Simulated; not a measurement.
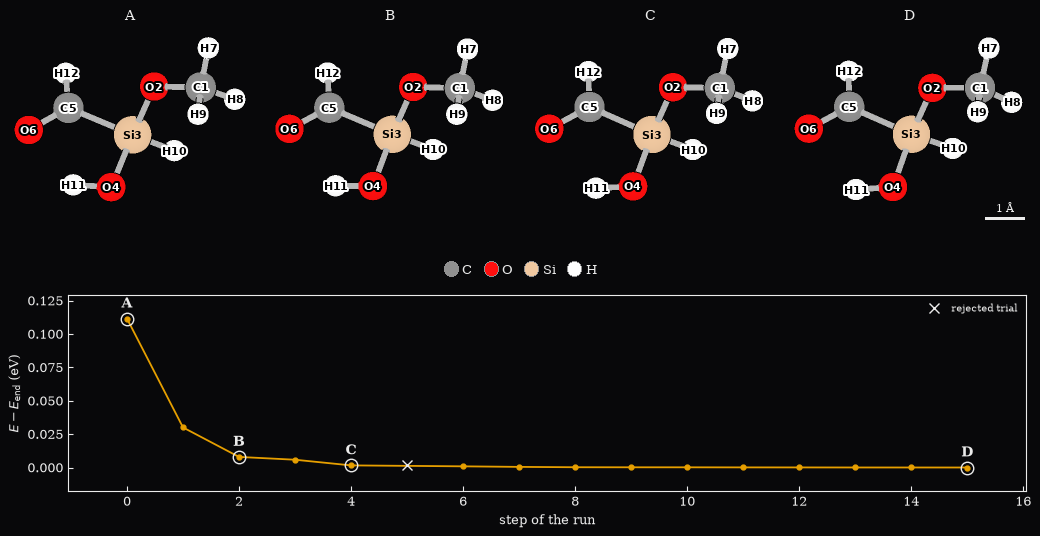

Frames of a relaxation of C$_{2}$H$_{6}$O$_{3}$Si, marked on the history of the run. Style: ball-and-stick. Shown at a tilt.

The start comes from PBE-D4/def2-SVP.

All numbers below come from RKS PBE0-D4/def2-TZVP. Set-up: force threshold 0.005 eV/Å; at most 150 steps.

> Describe the path.

The energy falls by 0.112 eV in 14 accepted moves (15 points after the start). Largest force component: 1.2 eV/Å at the start, 0.004 eV/Å at the end. The line search rejected the trial step at point 5 of the run, counted from 0. The largest move after the best rigid fit is that of H11, 0.16 Å. By element the largest moves are H 0.16 Å, O 0.12 Å, Si 0.05 Å, C 0.04 Å. Near-neighbour distances that change, for instance: O2–Si3 1.670 → 1.629 Å, Si3–C5 1.941 → 1.920 Å, O4–H11 0.985 → 0.964 Å, C5–H12 1.134 → 1.114 Å. Bond angles that change, for instance: Si3–O4–H11 107.3° → 113.6°, O4–Si3–C5 101.0° → 104.6°, C5–Si3–H10 117.8° → 115.4°. From step 0 to 2: H11 moves most (0.08 Å), energy −0.104 eV. From step 2 to 4: H11 moves most (0.07 Å), energy −0.006 eV. From step 4 to 15: H9 moves most (0.06 Å), energy −0.002 eV.

Run time: the PBE0-D4/def2-TZVP relaxation behind this (12 atoms in its input) needed 66 s of wall time on 4 threads of Arm Neoverse V2. The command was `dft run in.yaml --threads 4 --pin off --events-out ev --progress --plain --max-ram 10444MiB`. The host was shared with other jobs. The program was a development build.
